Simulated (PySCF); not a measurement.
# NMR shielding calculation, with input and output: C4H7FO3S

C4H7FO3S, SMILES C[C@@H]1O[S@@](=O)O[C@@]1(C)F, computed with GIAO HF/pcSseg-1 NMR shielding, non-relativistic, gas phase (PySCF 2.14.0).

The geometry comes from this level: GFN2-xTB. Figures and captions count atoms from 1; the log counts them from 0 in places.

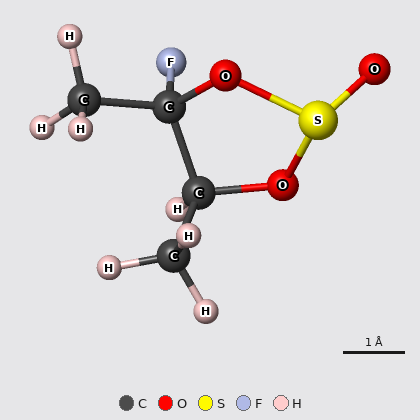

The input geometry (ball-and-stick view, seen at a tilt). Bond lengths as drawn: C–C 1.52 to 1.55 Å, C–F 1.39 Å, C–H 1.08 to 1.10 Å, C–O 1.37 to 1.40 Å and O–S 1.42 to 1.71 Å.

**Input file**
```
{"job": {"kind": "nmr", "xc": "HF", "basis": "pcSseg-1", "pop": true}, "charge": 0, "multiplicity": 1}
C     -0.547606     1.602538     0.492317
C     -0.500116     0.422668    -0.470948
O     -1.745198    -0.219868    -0.541495
S     -1.937099    -1.373580     0.641135
O     -2.459658    -2.545764     0.030628
O     -0.239729    -1.478879     0.858023
C      0.470596    -0.695444    -0.011755
C      1.795220    -0.240582     0.576452
F      0.764206    -1.454629    -1.143359
H     -0.697742     1.253370     1.511847
H     -1.381230     2.243975     0.217897
H      0.370045     2.179706     0.436556
H     -0.240207     0.751516    -1.482715
H      2.304156     0.405895    -0.132373
H      1.631106     0.279081     1.513876
H      2.405656    -1.121060     0.759985
```

The first line tells a small driver script what to run in PySCF; the rest is the geometry in Å.

Launch command:
```bash
OMP_NUM_THREADS=1 python <driver script> task.json out
```

**Log**
```
final grid: 139416 points
cycle   1  E = -876.6706693653  dE =  2.497e+00  |g| = 1.089e+00  |ddm| = 3.799e+00
cycle   2  E = -876.8329138244  dE = -1.622e-01  |g| = 7.387e-01  |ddm| = 1.310e+00
cycle   3  E = -876.9281082788  dE = -9.519e-02  |g| = 1.164e-01  |ddm| = 5.730e-01
cycle   4  E = -876.9312918953  dE = -3.184e-03  |g| = 4.920e-02  |ddm| = 1.284e-01
cycle   5  E = -876.9318589230  dE = -5.670e-04  |g| = 1.157e-02  |ddm| = 4.857e-02
cycle   6  E = -876.9319019357  dE = -4.301e-05  |g| = 3.267e-03  |ddm| = 1.600e-02
cycle   7  E = -876.9319093636  dE = -7.428e-06  |g| = 1.193e-03  |ddm| = 8.620e-03
cycle   8  E = -876.9319102751  dE = -9.114e-07  |g| = 3.849e-04  |ddm| = 2.939e-03
cycle   9  E = -876.9319103757  dE = -1.006e-07  |g| = 1.545e-04  |ddm| = 9.963e-04
cycle  10  E = -876.9319103862  dE = -1.053e-08  |g| = 5.070e-05  |ddm| = 2.950e-04
cycle  11  E = -876.9319103876  dE = -1.388e-09  |g| = 1.969e-05  |ddm| = 9.974e-05
cycle  12  E = -876.9319103879  dE = -2.806e-10  |g| = 8.685e-06  |ddm| = 4.247e-05
converged SCF energy = -876.9319103879

GIAO shielding tensors (ppm)
atom      isotropic    diamagn.    paramagn.     s11        s22        s33       span
  0 C      173.615     246.721     -73.106    157.355    174.921    188.569     31.213
  1 C      115.523     245.934    -130.411     92.997    109.454    144.118     51.121
  2 O      168.487     402.611    -234.124     81.975    122.997    300.490    218.515
  3 S       -4.583    1045.570   -1050.153   -294.313     62.477    218.088    512.401
  4 O       75.440     393.436    -317.996   -173.997    111.782    288.536    462.533
  5 O      131.083     403.790    -272.707     24.230    131.642    237.376    213.146
  6 C       87.275     242.763    -155.488     73.801     82.069    105.956     32.155
  7 C      171.255     246.387     -75.132    155.212    169.065    189.489     34.277
  8 F      323.138     478.573    -155.435    227.982    344.428    397.004    169.022
  9 H       31.213      30.068       1.145     27.036     30.400     36.204      9.168
 10 H       30.451      28.927       1.524     25.689     27.991     37.674     11.986
 11 H       31.068      30.294       0.774     25.953     29.469     37.781     11.828
 12 H       27.554      31.453      -3.899     24.723     25.882     32.057      7.334
 13 H       30.576      30.039       0.536     26.498     28.031     37.198     10.700
 14 H       30.954      30.102       0.851     26.374     29.805     36.682     10.308
 15 H       29.765      28.345       1.420     25.317     27.466     36.511     11.194
```

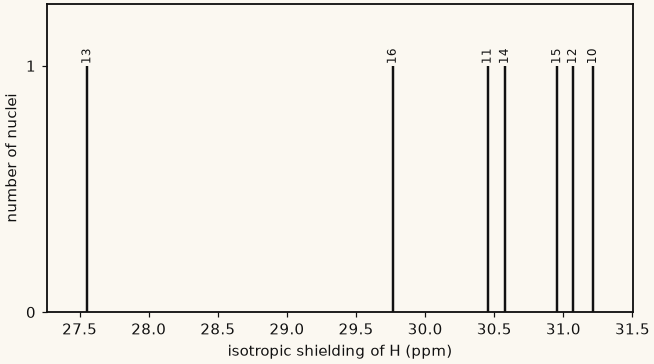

Isotropic shieldings of the hydrogen nuclei in this fixed geometry, labelled by atom number; shielding grows to the right, so chemical shift grows to the left. The least shielded is H13 (27.6 ppm), the most shielded H10 (31.2 ppm).

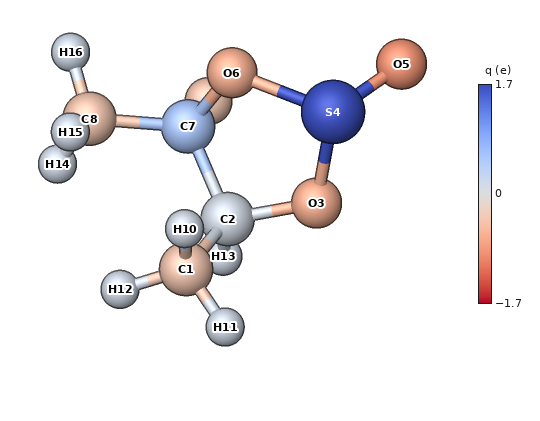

IAO charges, as the colour of each atom (ball-and-stick view, seen at a tilt; atoms are numbered from 1 in the order of the input). By element: C −0.38 to +0.54, O −0.87 to −0.63, S +1.65, F −0.38 and H +0.12 to +0.16 e.

**Summary**

| quantity | value |
| --- | --- |
| outcome | converged |
| total energy | −876.931910 hartree |
| HOMO | −11.76 eV |
| LUMO | 3.44 eV |
| dipole moment | 5.77 D |
| isotropic shielding, C | 87.3 to 173.6 ppm |
| isotropic shielding, O | 75.4 to 168.5 ppm |
| isotropic shielding, S | −4.6 ppm |
| isotropic shielding, F | 323.1 ppm |
| isotropic shielding, H | 27.6 to 31.2 ppm |
| hardware | 1 CPU thread, shared host |
| wall time | 17 s |
| peak memory | 0.86 GiB |

**Remarks**

Settings chosen away from the usual ones: HF/pcSseg-1.

Hardware used: one thread of Arm Neoverse V1. The machine was shared with other jobs.
